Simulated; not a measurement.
# Zr₂CO₂: electron bands

A single layer of Zr₂CO₂ with a hexagonal cell, 4.6 Å from its lowest to its highest nuclei, a = 3.292 Å in the plane. The plot shows bands calculated with the PBE functional (a plane-wave cutoff of 420 eV and 6 × 6 × 1 k-points). Dots are the computed points. Zero is the top of the valence band.

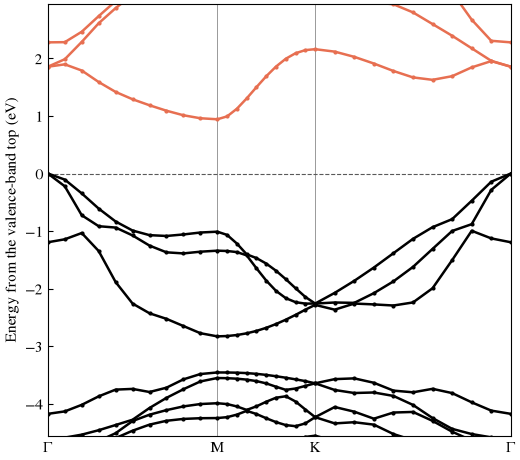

On the lines shown, the highest filled state is at Γ, the lowest empty one at M. The gap between them is 0.94 eV and indirect; the smallest vertical gap is 1.86 eV, at Γ. The top valence bands (3 of them) reach down to −2.8 eV. PBE as a rule gives too small a gap, so the measured one is probably larger.

| point | highest filled (eV) | lowest empty (eV) | difference (eV) |
| --- | --- | --- | --- |
| Γ | 0.00 | 1.86 | 1.86 |
| M | −1.01 | 0.94 | 1.95 |
| K | −2.26 | 2.16 | 4.42 |

The run (SCF and bands, PBE, Zr2CO2, 5 atoms, k-mesh 6×6×1, cutoff 420 eV) took 3.5 s on 4 threads of Arm Neoverse V1, shared host.
